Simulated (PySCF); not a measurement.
C7H14GeO

The calculation's input:

```
{"job": {"xc": "PBE0", "basis": "6-31G*", "kind": "nmr", "pop": true}, "charge": 0, "multiplicity": 1}
C     -3.034085     0.277977     0.793158
C     -1.835248    -0.571133     0.399316
C     -1.115515     0.007822    -0.821544
C     -0.074750    -0.947169    -1.327162
C      1.216957    -0.699582    -1.172283
C      1.645109     0.550992    -0.458027
O      1.888387     0.339454     0.931021
C      2.968792    -0.511217     1.213900
Ge    -0.026047     1.630667    -0.391639
H     -3.768740     0.297600    -0.009711
H     -2.718452     1.302503     0.992232
H     -3.510516    -0.118946     1.686753
H     -2.166990    -1.590217     0.177907
H     -1.130358    -0.625213     1.232984
H     -1.855855     0.178399    -1.608916
H     -0.422143    -1.854085    -1.806073
H      1.976991    -1.386965    -1.517906
H      2.541656     0.977839    -0.926951
H      2.760710    -1.544956     0.915525
H      3.879352    -0.170164     0.705431
H      3.121435    -0.473140     2.291669
H     -0.135489     2.729865    -1.423991
H     -0.209952     2.226656     0.970274
```

Run with:

```sh
OMP_NUM_THREADS=1 python ens_run.py task.json out
```

Geometry: GFN2-xTB.

The calculation used PBE0/6-31G*, SCF density, gas phase, non-relativistic in PySCF.

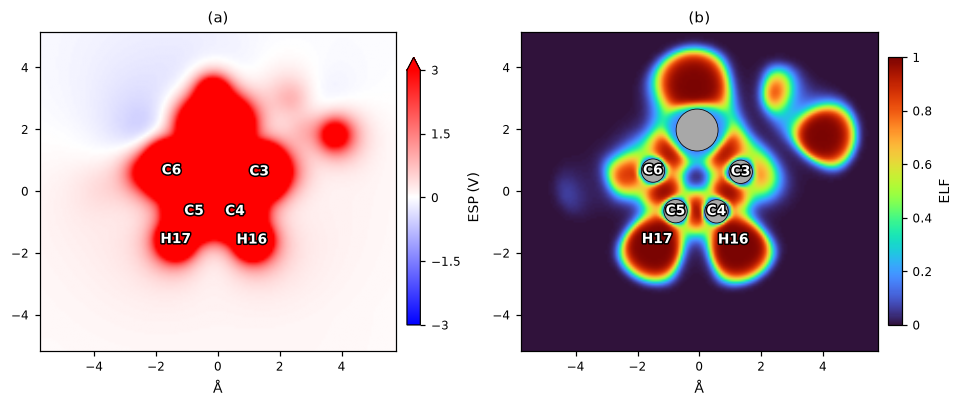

Figure 1. (a) molecular electrostatic potential; (b) electron localisation function on the plane of atoms C4, C5 and C6. Grey discs cover the atomic cores in the ELF map.

Q: What does the map show?

A:
- The plane passes through C and H nuclei.
- C–C (1.32 Å): the ELF peaks at about 0.95 between the atoms (a short, multiple covalent bond).
- C–H (1.08 Å): the ELF climbs to about 1 towards the hydrogen, as it does in any bond to H: a covalent bond by its length.
- C–C (1.50 Å): the ELF peaks at about 0.95 between the atoms, as expected for localised, covalent bonding.
- Outside the dense part of the molecule the potential is most negative (−0.5 V) near C6.

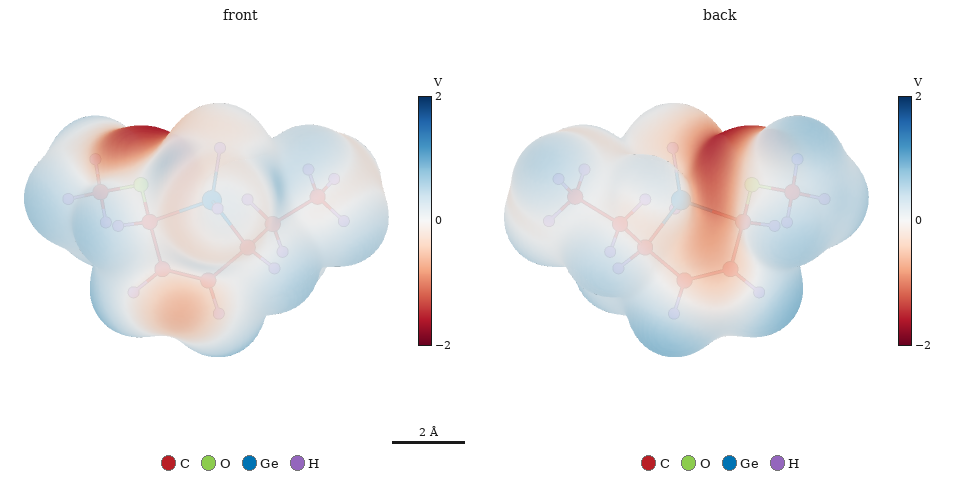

Figure 2. The electrostatic potential painted on the density surface at 0.002 e/bohr³, seen from the front and from behind; the colour scale runs from red (negative) to blue (positive).

Q: Where is the surface potential most negative and most positive?

A: The most negative region (about −1.5 V) lies over O7, the most positive (about +0.8 V) over H16 and H17. O7 is the likeliest acceptor of a hydrogen bond.

Q: How polar is the molecule by this calculation?

A: Its dipole moment is 1.26 D.

Run time: the PBE0/6-31G* NMR shielding run behind this (23 atoms in its input) needed 46 s of wall time on one thread of AMD EPYC 7B13, with a peak memory of 0.78 GiB. The host was shared with other jobs, which can slow a run.
